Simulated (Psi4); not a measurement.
# Run report: WF$_{6}$ (charge +1), single-point calculation

WF$_{6}$, charge +1, multiplicity 2, set up with BP86/def2-SVP, UKS (Psi4 1.11).

The geometry is that of the parent species in another charge or spin state. The geometry comes from this level: PBE0-D4/def2-TZVP.

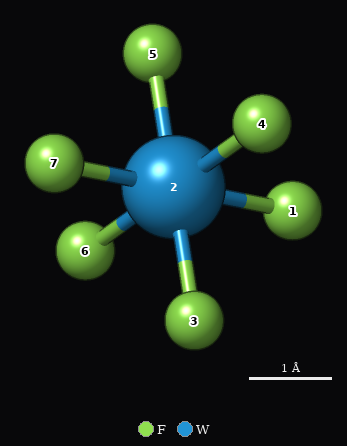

*The structure (ball-and-stick view, seen at a tilt; atoms are numbered from 1 in the order of the input). Sticks mark near contacts.*

Bond lengths as drawn: F–W 1.83 Å.

Input (calc.in)
```
memory 1600 MB

molecule molecule1 {
  1 2
  F     -1.98905013    -0.23022533    -2.82772948
  W      0.00005669     0.00000000    -0.00001890
  F     -2.72147018    -0.80706423     1.98682025
  F      0.78663629    -3.36265426    -0.28200383
  F      2.72523074     0.80568473    -1.98236050
  F     -0.79427079     3.36091571     0.28049205
  F      1.99288627     0.23330559     2.82480041
  units bohr
  symmetry c1
}

set {
  basis def2-SVP
  reference uks
  puream true
  scf_type cd
  dft_radial_points 99
  dft_spherical_points 590
  cholesky_tolerance 1e-05
  maxiter 100
}

e, wfn = energy('bp86', return_wfn=True)
```

Hardware: 1 thread of Intel Xeon @ 2.60GHz (Ice Lake), 24 GiB of memory available, shared host.

Run as:
```bash
psi4 calc.in calc.out -n 1
```

What the program printed
```
Psi4 1.11 release

   => Loading Basis Set <=

    Name: DEF2-SVP
    Role: ORBITAL
    Keyword: BASIS

    !!!  WARNING: ECP capability is in beta. Please check occupations closely.  !!!

         ---------------------------------------------------------
                                   SCF
                              UKS Reference
                        1 Threads,   1525 MiB Core
         ---------------------------------------------------------

  ==> Geometry <==

    Molecular point group: c1
    Full point group: C1

    Geometry (in Bohr), charge = 1, multiplicity = 2:

       Center              X                  Y                   Z               Mass
    ------------   -----------------  -----------------  -----------------  -----------------
         F           -1.989082720436    -0.230222920299    -2.827719016186    18.998403162730
         W            0.000024099564     0.000002409701    -0.000008436186   183.950930920000
         F           -2.721502770436    -0.807061820299     1.986830713814    18.998403162730
         F            0.786603699564    -3.362651850299    -0.281993366186    18.998403162730
         F            2.725198149564     0.805687139701    -1.982350036186    18.998403162730
         F           -0.794303380436     3.360918119701     0.280502513814    18.998403162730
         F            1.992853679564     0.233307999701     2.824810873814    18.998403162730

  Running in c1 symmetry.

  Rotational constants: A =      0.06598  B =      0.06598  C =      0.06598 [cm^-1]
  Rotational constants: A =   1978.16575  B =   1978.14426  C =   1978.12296 [MHz]
  Nuclear repulsion =  451.617854212343047

  Charge       = 1
  Multiplicity = 2
  Electrons    = 67
  Nalpha       = 34
  Nbeta        = 33

  ==> Algorithm <==

  SCF Algorithm Type is CD.
  DIIS enabled.
  MOM disabled.
  Fractional occupation disabled.
  Guess Type is SAD.
  Energy threshold   = 1.00e-06
  Density threshold  = 1.00e-06
  Integral threshold = 1.00e-12

  ==> Primary Basis <==

  Basis Set: DEF2-SVP
    Blend: DEF2-SVP
    Number of shells: 48
    Number of basis functions: 116
    Number of Cartesian functions: 127
    Spherical Harmonics?: true
    Max angular momentum: 3

  Core potential: DEF2-SVP
    Number of shells: 4
    Number of ECP primitives: 10
    Number of ECP core electrons: 60
    Max angular momentum: 3

  ==> DFT Potential <==

   => LibXC <=

    Version 7.1.2

   => Composite Functional: BP86 <=

    BP86 GGA Exchange-Correlation Functional

    Deriv               =              1
    GGA                 =           TRUE
    Meta                =          FALSE

    Exchange Hybrid     =          FALSE
    MP2 Hybrid          =          FALSE

   => Exchange Functionals <=

    1.0000     XC_GGA_X_B88

   => Correlation Functionals <=

    1.0000     XC_GGA_C_P86

   => LibXC Density Thresholds  <==

    XC_GGA_C_P86:  1.00E-15
    XC_GGA_X_B88:  1.00E-15

   => Molecular Quadrature <=

    Radial Scheme          =       TREUTLER
    Pruning Scheme         =           NONE
    Nuclear Scheme         =       TREUTLER

    Blocking Scheme        =         OCTREE
    BS radius alpha        =              1
    Pruning alpha          =              1
    Radial Points          =             99
    Spherical Points       =            590
    Total Points           =         392924
    Total Blocks           =           2880
    Max Points             =            256
    Max Functions          =            111
    Weights Tolerance      =       1.00E-15

  ==> Integral Setup <==

RuntimeError:
Fatal Error: Not enough memory for CD.

Printing out the relevant lines from the Psithon --> Python processed input file:
    core.set_global_option("SCF_TYPE", "cd")
    core.set_global_option("DFT_RADIAL_POINTS", 99)
    core.set_global_option("DFT_SPHERICAL_POINTS", 590)
    core.set_global_option("CHOLESKY_TOLERANCE", 1e-05)
    core.set_global_option("MAXITER", 100)
--> e, wfn = energy('bp86', return_wfn=True)

!----------------------------------------------------------------------------------!
!                                                                                  !
! Fatal Error: Not enough memory for CD.                                           !
!                                                                                  !
!----------------------------------------------------------------------------------!

    Psi4 run time: 0:00:07.65
```

What the run reported

- outcome: refused by the program

Diagnosis

The program refused the input: “Fatal Error: Not enough memory for CD.”

Run time: the Psi4 run behind this (7 atoms in its input) lasted 8.7 s of wall time on one thread of Intel Xeon at 2.6 GHz (Ice Lake). The machine was shared, so the time is rough.
